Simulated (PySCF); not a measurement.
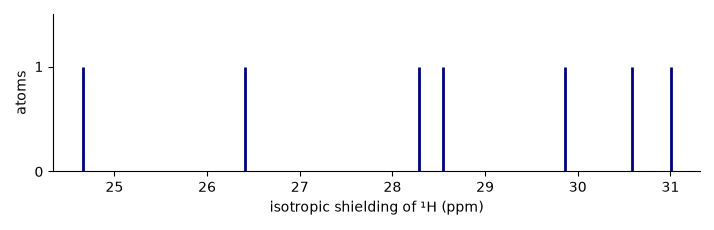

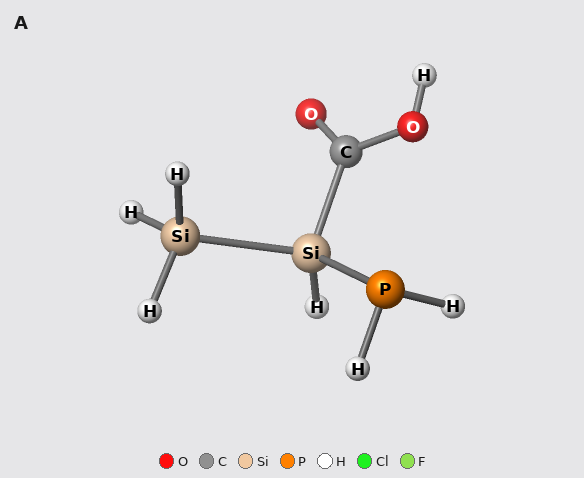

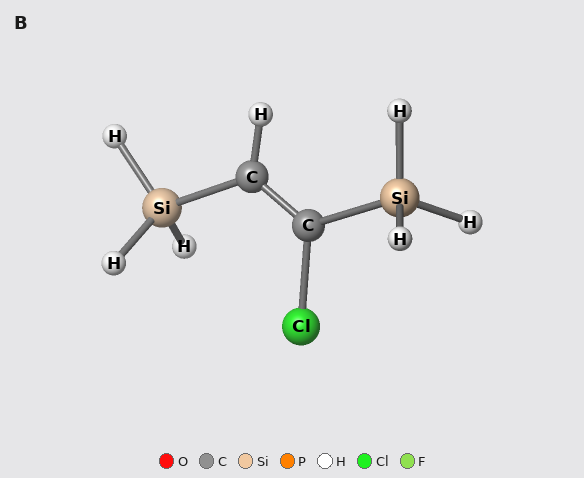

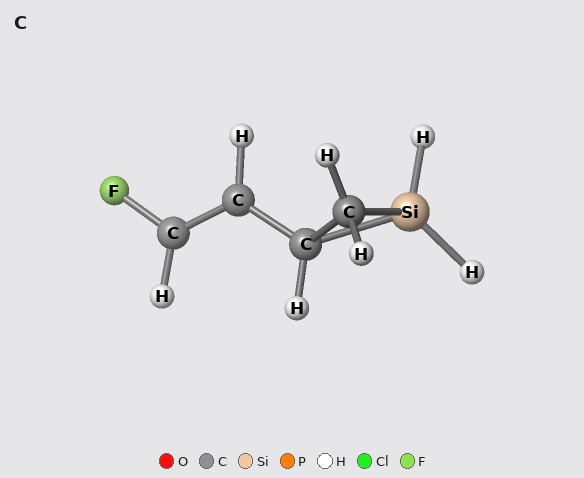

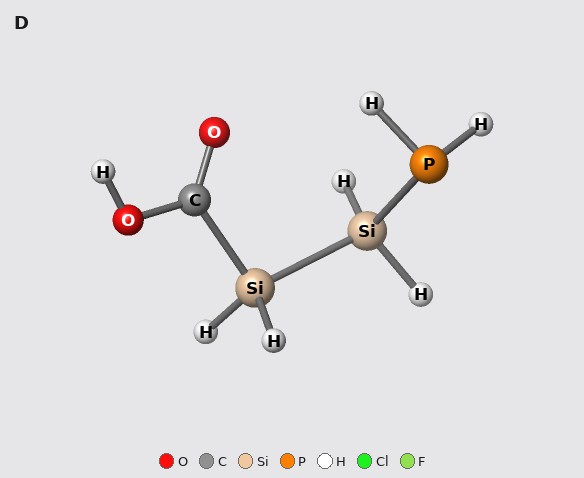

The sticks are computed shieldings of one of the molecules, for one fixed geometry (PBE0-D3(BJ)/def2-SVP) with near-equal lines merged to their mean. Low shielding means a high chemical shift. Method: GIAO PBE0/def2-TZVP NMR shielding, non-relativistic, gas phase (PySCF 2.14.0).

Question: Which molecule gives this pattern?

Answer: C, `F/C=C/[C@@H]1C[SiH2]1`. Its 7 H atoms give lines at 24.66, 26.41, 28.29, 28.55, 29.86, 30.58, 31.00 ppm.

Cost: 4 timed runs behind this (PBE0/def2-TZVP NMR shielding; inputs of 12 to 13 atoms) took 26 to 48 s of wall time each, on one thread of Arm Neoverse V2. The hosts were shared, so the times are rough.
